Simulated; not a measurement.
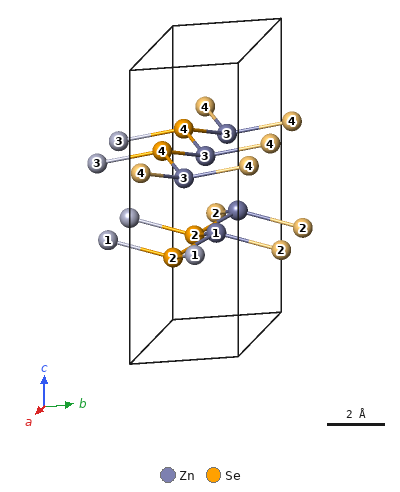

The starting structure (ball-and-stick view of the 2 × 1 repeat of the cell, with the vacuum cut short, seen slightly off an axis; neighbours outside the cell are drawn fainter; atoms are numbered from 1 in the order of the input). An atom can appear more than once, as a periodic image. Near neighbours in the periodic cell (some may lie outside the picture): Zn has 3 Se at 2.41 Å; Se has 3 Zn at 2.41 Å.

# Geometry relaxation, with input and output: ZnSe (part 1 of 2)

ZnSe (slab, 4 atoms in the cell), computed with DFT, PBE, dispersion d3bj, plane waves, PAW, PAW set soft_1, no spin polarisation.

The input holds or restrains some coordinates. Forces given for the steps count only the free coordinates. Figures and captions count atoms from 1; the log counts them from 0 in places.

## Input file
```yaml
crystal:
  lattice:
    - [4.065398675, 0.0, 0.0]
    - [-2.0326993375, 3.520738529, 0.0]
    - [0.0, 0.0, 18.0124955132]
  atoms:
    - { symbol: Zn, position: [0.3333333333, 0.6666666667, 0.2798046906] }
    - { symbol: Se, position: [0.6666666667, 0.3333333333, 0.2498265716] }
    - { symbol: Zn, position: [0.0, 1.5, 0.4215633611] }
    - { symbol: Se, position: [0.3333333333, 1.1666666667, 0.4515418992] }
basis:
  ecutwfc: 420
kpoints:
  mp_grid: { grid: [9, 9, 1] }
hamiltonian:
  xc: pbe
  pseudopotentials: { kind: paw, paw: { folder: soft_1 } }
  dispersion: d3bj
scf:
  occupations: { method: tetrahedron_uncorrected }
  mixing: { preconditioner: resta, algorithm: broyden, beta: 0.5, ndim: 8 }
output:
  forces: true
  eigenvalues: true
relax:
  adjacent_minimum: "off"
  f_tol: 0.003
  max_steps: 20
  constraints: [{ site: 1 }, { sites: [0, 2, 3], fix: xy }]
efield:
  axis: 3
  dipole_correction: true
  ramp_width: 0.04
```

Launch command:
```bash
dft run input.yaml --threads 1 --pin off --max-ram 3072MiB --backend cpu --events-out ev --progress --plain --runs-dir out
```

## The program's output
```
Warning: relax: with tetrahedron occupations the Hellmann–Feynman forces and the energy need not agree along the walk (scf.occupations.method in the input reference, under Limitations); prefer a smearing scheme for the relaxation and re-run the relaxed geometry with tetrahedron occupations for the final energies/DOS
Engine: dft, x86_64-unknown-linux-gnu
Pseudopotentials: kind: paw
Pseudopotential: Zn, paw, valence charge 12, recommended cutoff 420 eV (normal), [file]
Pseudopotential: Se, paw, valence charge 16, recommended cutoff 420 eV (normal), [file]
Functional definition: PBE
  parameter kappa = 0.804
  parameter beta = 0.06672455060314922
  exchange = pbe_x(kappa = kappa, mu = beta*pi^2/3)
  correlation = pbe_c(beta = beta)
Crystal: 4 atoms, lattice volume = 257.817 Å³
Basis set: ecut = 420 eV, 5017 PW (Γ), exchange–correlation on 60×60×250 points (8 copies of the dense FFT grid, shifted against one another)
Bands: 34, of which v1, the nominal top of the filled ones, is band 28 counted from 1 (27 counted from 0)
Symmetry: 2 space group operations
Space group: Cm (ITA 8), of the structure as read, at distance tolerance 6.4e-5 Å
k-points: 25 of 81 (time reversal used)
Non-local potential: Zn, projectors of the file, l = 0: 2, l = 1: 2, l = 2: 3, l = 3: 1
Non-local potential: Se, projectors of the file, l = 0: 2, l = 1: 2, l = 2: 3, l = 3: 1
PAW form: soft (Blöchl's): semilocal exchange-correlation on the pseudo side does not see the compensation charge
PAW one-centre angular grid: Zn, 590 points (default); XC on 64 Gauss nodes
PAW one-centre angular grid: Se, 590 points (default); XC on 64 Gauss nodes
Initial density: superposition of atomic densities (neutral atoms: chi_scale 0, normalization atom)
Initial wavefunctions: pseudopotential atomic-orbital guess
Functional: x = pbe(κ = 0.804, μ = 0.2195149727645171), c = pbe(β = 0.06672455060314922)
SCF iter   1: F=—  HF=-17579.760527 eV  |F-HF|=—  |Δ(HF+E_count)|=         —  Δρ=2.48e-2  dr2=2.96e0  ethr=3.10e-3  p=-0.000 e·Å  D=-6.27e-6 V/Å  ΔV_dip=0.00 eV  dr2_dipole=2.87e-3  V_vac-E_F(+/−)=6.40/6.40 eV  ⟨swp⟩=8.4  Hψ=4325  notcnv=0
efield: sawtooth ramp at fractional position 0.8307 (placed from the atoms, in the widest stretch of the axis that holds none; the zero of the levels goes with the place), width 0.0400; the density the first Hamiltonian is built on has a dipole p = -0.000 e·Å; the dipole correction subtracts the counter field D = -6.27e-6 V/Å, which shifts the + side's vacuum level by +0.00 eV against the − side's; the planar-averaged density in the ramp window peaks in size at 7.9e-6 e/Å³
preconditioner: resta → Resta (q_TF=auto, 2.115 Å⁻¹)  ε∞=2.9, the Penn estimate 2.9142257846830693  [insulator: Δε(μ)=1.863 eV  Ē_g=10.029 eV  ℏωp=13.9 eV  vacuum switching on, ρ_ref=7.3e-3 e/Å³]
SCF iter   2: F=—  HF=-17579.005394 eV  |F-HF|=—  |Δ(HF+E_count)|=   7.55e-1  Δρ=1.41e-2  dr2=2.89e-1  ethr=3.10e-3  p=-0.016 e·Å  D=-1.16e-2 V/Å  ΔV_dip=0.21 eV  dr2_dipole=7.36e-5  V_vac-E_F(+/−)=6.51/6.30 eV  ⟨swp⟩=3.0  Hψ=1662  notcnv=0  defer=43  κ⁻¹=1.0e0(r=1)
SCF iter   3: F=—  HF=-17578.925795 eV  |F-HF|=—  |Δ(HF+E_count)|=   7.96e-2  Δρ=5.42e-3  dr2=8.39e-2  ethr=5.15e-4  p=-0.019 e·Å  D=-1.34e-2 V/Å  ΔV_dip=0.24 eV  dr2_dipole=4.92e-6  V_vac-E_F(+/−)=6.37/6.13 eV  ⟨swp⟩=2.0  Hψ=1557  notcnv=0  defer=43  κ⁻¹=6.8e-2(r=2)
SCF iter   4: F=—  HF=-17578.911585 eV  |F-HF|=—  |Δ(HF+E_count)|=   1.42e-2  Δρ=3.37e-3  dr2=1.47e-2  ethr=1.50e-4  p=-0.020 e·Å  D=-1.42e-2 V/Å  ΔV_dip=0.26 eV  dr2_dipole=1.58e-6  V_vac-E_F(+/−)=6.29/6.03 eV  ⟨swp⟩=3.0  Hψ=1411  notcnv=0  defer=43  κ⁻¹=8.9e-3(r=3)
SCF iter   5: F=—  HF=-17578.913043 eV  |F-HF|=—  |Δ(HF+E_count)|=   1.46e-3  Δρ=1.13e-3  dr2=2.13e-3  ethr=2.63e-5  p=-0.021 e·Å  D=-1.46e-2 V/Å  ΔV_dip=0.26 eV  dr2_dipole=2.73e-7  V_vac-E_F(+/−)=6.26/6.00 eV  ⟨swp⟩=2.0  Hψ=1538  notcnv=0  defer=44  κ⁻¹=2.5e-4(r=4)
SCF iter   6: F=—  HF=-17578.913099 eV  |F-HF|=—  |Δ(HF+E_count)|=   5.65e-5  Δρ=1.74e-4  dr2=7.80e-5  ethr=3.80e-6  p=-0.021 e·Å  D=-1.44e-2 V/Å  ΔV_dip=0.26 eV  dr2_dipole=5.03e-7  V_vac-E_F(+/−)=6.26/6.00 eV  ⟨swp⟩=2.6  Hψ=1334  notcnv=0  defer=44  κ⁻¹=2.1e-5(r=5)
SCF iter   7: F=—  HF=-17578.913111 eV  |F-HF|=—  |Δ(HF+E_count)|=   1.19e-5  Δρ=8.43e-5  dr2=1.71e-5  ethr=1.39e-7  p=-0.021 e·Å  D=-1.46e-2 V/Å  ΔV_dip=0.26 eV  dr2_dipole=2.02e-7  V_vac-E_F(+/−)=6.26/6.00 eV  ⟨swp⟩=2.8  Hψ=1382  notcnv=0  defer=44  κ⁻¹=6.1e-6(r=6)
SCF iter   8: F=—  HF=-17578.913131 eV  |F-HF|=—  |Δ(HF+E_count)|=   1.97e-5  Δρ=6.13e-5  dr2=4.78e-6  ethr=3.06e-8  p=-0.021 e·Å  D=-1.45e-2 V/Å  ΔV_dip=0.26 eV  dr2_dipole=8.08e-9  V_vac-E_F(+/−)=6.26/6.00 eV  ⟨swp⟩=3.3  Hψ=1460  notcnv=0  defer=44  κ⁻¹=1.6e-6(r=7)
SCF iter   9: F=—  HF=-17578.913133 eV  |F-HF|=—  |Δ(HF+E_count)|=   1.76e-6  Δρ=4.65e-5  dr2=3.17e-6  ethr=8.53e-9  p=-0.021 e·Å  D=-1.45e-2 V/Å  ΔV_dip=0.26 eV  dr2_dipole=2.72e-9  V_vac-E_F(+/−)=6.26/6.00 eV  ⟨swp⟩=4.0  Hψ=1393  notcnv=0  defer=44  κ⁻¹=6.0e-8(r=8)
iter 10 did not close the SCF: its close was put off until two iterations running show no level that it waits for move by more than its bar (scf_convergence_deferred on its scf_iter line)
SCF iter  10: F=-17578.913132 eV  HF=-17578.913132 eV  |F-HF|=8.72e-8  |Δ(HF+E_count)|=   5.00e-7  Δρ=1.10e-5  dr2=1.95e-7  ethr=4.02e-10  p=-0.021 e·Å  D=-1.45e-2 V/Å  ΔV_dip=0.26 eV  dr2_dipole=8.76e-10  V_vac-E_F(+/−)=6.26/6.00 eV  ⟨swp⟩=3.6  Hψ=3772  notcnv=0  κ⁻¹=3.5e-7(r=8)
iter 11 did not close the SCF: its close was put off until two iterations running show no level that it waits for move by more than its bar (scf_convergence_deferred on its scf_iter line)
SCF iter  11: F=-17578.913132 eV  HF=-17578.913132 eV  |F-HF|=1.38e-8  |Δ(HF+E_count)|=   4.02e-9  Δρ=6.55e-6  dr2=6.03e-8  ethr=3.48e-10  p=-0.021 e·Å  D=-1.45e-2 V/Å  ΔV_dip=0.26 eV  dr2_dipole=5.28e-12  V_vac-E_F(+/−)=6.26/6.00 eV  ⟨swp⟩=2.9  Hψ=3439  notcnv=0  κ⁻¹=2.2e-7(r=8)
SCF iter  12: F=-17578.913132 eV  HF=-17578.913132 eV  |F-HF|=9.99e-9  |Δ(HF+E_count)|=   1.08e-8  Δρ=4.22e-6  dr2=2.32e-8  ethr=1.08e-10  p=-0.021 e·Å  D=-1.45e-2 V/Å  ΔV_dip=0.26 eV  dr2_dipole=1.80e-13  V_vac-E_F(+/−)=6.26/6.00 eV  ⟨swp⟩=2.2  Hψ=2525  notcnv=0
SCF 1 converged in 12 iterations: F = -17578.913132 eV  dr2 = 2.32e-8
  greatest PAW one-centre occupation: 1.000 electrons in one spin orbital (limit 2), on the Se atom at site 1 (counted from 0), in its partial waves of l = 2
relax step   1: F+E_penalty+E_count = -17578.91313209 eV  Δ(F+E_penalty+E_count) = +0.000e0 eV  max|allowed force component| = 1.437e-1 eV/Å  Δτ_max = 0.0000 Å  (12 SCF iters, dr2 threshold 2.25e-7 eV, accepted)
Initial density: handed on by an earlier stage of this run
Initial wavefunctions: those handed on with the density
iter 1 solved again at ethr=2.20e-5 eV; its pass at ethr=3.10e-3 eV (dr2=1.23e-2 eV) is discarded
SCF iter   1: F=—  HF=-17578.922128 eV  |F-HF|=—  |Δ(HF+E_count)|=         —  Δρ=2.65e-3  dr2=1.23e-2  ethr=2.20e-5  p=-0.021 e·Å  D=-1.45e-2 V/Å  ΔV_dip=0.26 eV  dr2_dipole=3.65e-4  V_vac-E_F(+/−)=6.28/6.02 eV  ⟨swp⟩=2.9  Hψ=4019  notcnv=0  defer=42
efield: sawtooth ramp at fractional position 0.8307 (handed on by an earlier solve), width 0.0400; the density the first Hamiltonian is built on has a dipole p = -0.021 e·Å; the dipole correction subtracts the counter field D = -1.45e-2 V/Å, which shifts the + side's vacuum level by +0.26 eV against the − side's; the planar-averaged density in the ramp window peaks in size at 1.4e-5 e/Å³
preconditioner: resta → Resta (q_TF=auto, 2.115 Å⁻¹)  ε∞=2.7, the Penn estimate 2.718953397470141  [insulator: Δε(μ)=1.566 eV  Ē_g=10.583 eV  ℏωp=13.9 eV  vacuum switching on, ρ_ref=8.1e-3 e/Å³]
SCF iter   2: F=—  HF=-17578.921576 eV  |F-HF|=—  |Δ(HF+E_count)|=   5.51e-4  Δρ=1.32e-3  dr2=2.37e-3  ethr=2.19e-5  p=-0.027 e·Å  D=-1.89e-2 V/Å  ΔV_dip=0.34 eV  dr2_dipole=3.37e-5  V_vac-E_F(+/−)=6.31/5.96 eV  ⟨swp⟩=2.7  Hψ=1035  notcnv=0  defer=42  κ⁻¹=1.0e0(r=1)
SCF iter   3: F=—  HF=-17578.922049 eV  |F-HF|=—  |Δ(HF+E_count)|=   4.73e-4  Δρ=5.56e-4  dr2=5.38e-4  ethr=4.23e-6  p=-0.024 e·Å  D=-1.72e-2 V/Å  ΔV_dip=0.31 eV  dr2_dipole=1.20e-5  V_vac-E_F(+/−)=6.30/5.99 eV  ⟨swp⟩=2.8  Hψ=1225  notcnv=0  defer=42  κ⁻¹=1.6e-1(r=2)
SCF iter   4: F=—  HF=-17578.922236 eV  |F-HF|=—  |Δ(HF+E_count)|=   1.87e-4  Δρ=1.96e-4  dr2=7.96e-5  ethr=9.61e-7  p=-0.025 e·Å  D=-1.78e-2 V/Å  ΔV_dip=0.32 eV  dr2_dipole=3.46e-6  V_vac-E_F(+/−)=6.29/5.97 eV  ⟨swp⟩=2.4  Hψ=1213  notcnv=0  defer=42  κ⁻¹=2.2e-2(r=3)
SCF iter   5: F=—  HF=-17578.922273 eV  |F-HF|=—  |Δ(HF+E_count)|=   3.70e-5  Δρ=7.40e-5  dr2=8.92e-6  ethr=1.42e-7  p=-0.025 e·Å  D=-1.73e-2 V/Å  ΔV_dip=0.31 eV  dr2_dipole=6.89e-10  V_vac-E_F(+/−)=6.29/5.97 eV  ⟨swp⟩=2.3  Hψ=1354  notcnv=0  defer=42  κ⁻¹=2.0e-3(r=4)
iter 6 did not close the SCF: its close was put off until two iterations running show no level that it waits for move by more than its bar (scf_convergence_deferred on its scf_iter line)
SCF iter   6: F=-17578.922276 eV  HF=-17578.922276 eV  |F-HF|=4.98e-7  |Δ(HF+E_count)|=   2.60e-6  Δρ=1.56e-5  dr2=4.66e-7  ethr=2.30e-9  p=-0.025 e·Å  D=-1.72e-2 V/Å  ΔV_dip=0.31 eV  dr2_dipole=6.95e-12  V_vac-E_F(+/−)=6.28/5.97 eV  ⟨swp⟩=3.6  Hψ=3711  notcnv=0  κ⁻¹=4.1e-5(r=5)
SCF iter   7: F=-17578.922276 eV  HF=-17578.922276 eV  |F-HF|=2.83e-8  |Δ(HF+E_count)|=   5.41e-7  Δρ=7.91e-6  dr2=1.08e-7  ethr=8.32e-10  p=-0.025 e·Å  D=-1.72e-2 V/Å  ΔV_dip=0.31 eV  dr2_dipole=2.29e-11  V_vac-E_F(+/−)=6.28/5.97 eV  ⟨swp⟩=2.1  Hψ=3110  notcnv=0
SCF 2 converged in 7 iterations: F = -17578.922276 eV  dr2 = 1.08e-7
relax step   2: F+E_penalty+E_count = -17578.92227614 eV  Δ(F+E_penalty+E_count) = -9.144e-3 eV  max|allowed force component| = 9.855e-2 eV/Å  Δτ_max = 0.1470 Å  (7 SCF iters, dr2 threshold 1.29e-6 eV, accepted)
SCF iter   1: F=—  HF=-17578.924292 eV  |F-HF|=—  |Δ(HF+E_count)|=         —  Δρ=2.79e-4  dr2=1.78e-4  ethr=2.39e-6  p=-0.025 e·Å  D=-1.72e-2 V/Å  ΔV_dip=0.31 eV  dr2_dipole=2.97e-6  V_vac-E_F(+/−)=6.29/5.98 eV  ⟨swp⟩=5.9  Hψ=2370  notcnv=0  defer=44
efield: sawtooth ramp at fractional position 0.8307 (handed on by an earlier solve), width 0.0400; the density the first Hamiltonian is built on has a dipole p = -0.025 e·Å; the dipole correction subtracts the counter field D = -1.72e-2 V/Å, which shifts the + side's vacuum level by +0.31 eV against the − side's; the planar-averaged density in the ramp window peaks in size at 1.2e-5 e/Å³
preconditioner: resta → Resta (q_TF=auto, 2.115 Å⁻¹)  ε∞=2.7, the Penn estimate 2.7181435863911063  [insulator: Δε(μ)=1.541 eV  Ē_g=10.586 eV  ℏωp=13.9 eV  vacuum switching on, ρ_ref=8.1e-3 e/Å³]
SCF iter   2: F=—  HF=-17578.924260 eV  |F-HF|=—  |Δ(HF+E_count)|=   3.24e-5  Δρ=1.47e-4  dr2=4.11e-5  ethr=3.18e-7  p=-0.025 e·Å  D=-1.76e-2 V/Å  ΔV_dip=0.32 eV  dr2_dipole=3.64e-8  V_vac-E_F(+/−)=6.29/5.97 eV  ⟨swp⟩=3.5  Hψ=1553  notcnv=0  defer=44  κ⁻¹=1.0e0(r=1)
SCF iter   3: F=—  HF=-17578.924261 eV  |F-HF|=—  |Δ(HF+E_count)|=   1.40e-6  Δρ=5.69e-5  dr2=7.03e-6  ethr=7.34e-8  p=-0.025 e·Å  D=-1.75e-2 V/Å  ΔV_dip=0.32 eV  dr2_dipole=3.33e-7  V_vac-E_F(+/−)=6.29/5.97 eV  ⟨swp⟩=2.3  Hψ=1321  notcnv=0  defer=44  κ⁻¹=2.4e-1(r=2)
SCF iter   4: F=—  HF=-17578.924262 eV  |F-HF|=—  |Δ(HF+E_count)|=   7.81e-7  Δρ=2.37e-5  dr2=1.04e-6  ethr=1.26e-8  p=-0.025 e·Å  D=-1.77e-2 V/Å  ΔV_dip=0.32 eV  dr2_dipole=1.33e-10  V_vac-E_F(+/−)=6.29/5.97 eV  ⟨swp⟩=3.0  Hψ=1431  notcnv=0  defer=44  κ⁻¹=1.8e-2(r=3)
SCF iter   5: F=-17578.924262 eV  HF=-17578.924262 eV  |F-HF|=5.71e-8  |Δ(HF+E_count)|=   3.34e-7  Δρ=7.60e-6  dr2=1.08e-7  ethr=1.08e-9  p=-0.025 e·Å  D=-1.77e-2 V/Å  ΔV_dip=0.32 eV  dr2_dipole=1.78e-9  V_vac-E_F(+/−)=6.29/5.97 eV  ⟨swp⟩=5.0  Hψ=3080  notcnv=0
SCF 3 converged in 5 iterations: F = -17578.924262 eV  dr2 = 1.08e-7
relax step   3: F+E_penalty+E_count = -17578.92426227 eV  Δ(F+E_penalty+E_count) = -1.986e-3 eV  max|allowed force component| = 7.869e-2 eV/Å  Δτ_max = 0.0139 Å  (5 SCF iters, dr2 threshold 6.07e-7 eV, accepted)
SCF iter   1: F=—  HF=-17578.927808 eV  |F-HF|=—  |Δ(HF+E_count)|=         —  Δρ=1.00e-3  dr2=1.77e-3  ethr=5.10e-5  p=-0.025 e·Å  D=-1.77e-2 V/Å  ΔV_dip=0.32 eV  dr2_dipole=2.95e-5  V_vac-E_F(+/−)=6.29/5.98 eV  ⟨swp⟩=8.1  Hψ=3078  notcnv=0
efield: sawtooth ramp at fractional position 0.8307 (handed on by an earlier solve), width 0.0400; the density the first Hamiltonian is built on has a dipole p = -0.025 e·Å; the dipole correction subtracts the counter field D = -1.77e-2 V/Å, which shifts the + side's vacuum level by +0.32 eV against the − side's; the planar-averaged density in the ramp window peaks in size at 1.0e-5 e/Å³
preconditioner: resta → Resta (q_TF=auto, 2.115 Å⁻¹)  ε∞=2.7, the Penn estimate 2.7165474024074383  [insulator: Δε(μ)=1.536 eV  Ē_g=10.591 eV  ℏωp=13.9 eV  vacuum switching on, ρ_ref=8.1e-3 e/Å³]
SCF iter   2: F=—  HF=-17578.927880 eV  |F-HF|=—  |Δ(HF+E_count)|=   7.17e-5  Δρ=5.40e-4  dr2=4.68e-4  ethr=3.15e-6  p=-0.023 e·Å  D=-1.64e-2 V/Å  ΔV_dip=0.30 eV  dr2_dipole=3.45e-7  V_vac-E_F(+/−)=6.29/5.99 eV  ⟨swp⟩=2.4  Hψ=1353  notcnv=0  defer=43  κ⁻¹=1.0e0(r=1)
SCF iter   3: F=—  HF=-17578.928005 eV  |F-HF|=—  |Δ(HF+E_count)|=   1.25e-4  Δρ=2.01e-4  dr2=8.01e-5  ethr=8.36e-7  p=-0.024 e·Å  D=-1.67e-2 V/Å  ΔV_dip=0.30 eV  dr2_dipole=1.73e-6  V_vac-E_F(+/−)=6.28/5.98 eV  ⟨swp⟩=2.3  Hψ=1146  notcnv=0  defer=43  κ⁻¹=2.1e-1(r=2)
SCF iter   4: F=—  HF=-17578.928040 eV  |F-HF|=—  |Δ(HF+E_count)|=   3.52e-5  Δρ=5.79e-5  dr2=8.06e-6  ethr=1.43e-7  p=-0.023 e·Å  D=-1.63e-2 V/Å  ΔV_dip=0.29 eV  dr2_dipole=8.83e-8  V_vac-E_F(+/−)=6.28/5.99 eV  ⟨swp⟩=3.2  Hψ=1416  notcnv=0  defer=43  κ⁻¹=2.1e-2(r=3)
SCF iter   5: F=-17578.928044 eV  HF=-17578.928043 eV  |F-HF|=6.33e-7  |Δ(HF+E_count)|=   2.69e-6  Δρ=2.09e-5  dr2=7.21e-7  ethr=5.20e-9  p=-0.023 e·Å  D=-1.63e-2 V/Å  ΔV_dip=0.29 eV  dr2_dipole=1.62e-10  V_vac-E_F(+/−)=6.28/5.99 eV  ⟨swp⟩=5.0  Hψ=3248  notcnv=0
SCF 4 converged in 5 iterations: F = -17578.928044 eV  dr2 = 7.21e-7
relax step   4: F+E_penalty+E_count = -17578.92804365 eV  Δ(F+E_penalty+E_count) = -3.781e-3 eV  max|allowed force component| = 3.116e-2 eV/Å  Δτ_max = 0.0655 Å  (5 SCF iters, dr2 threshold 2.91e-6 eV, accepted)
```
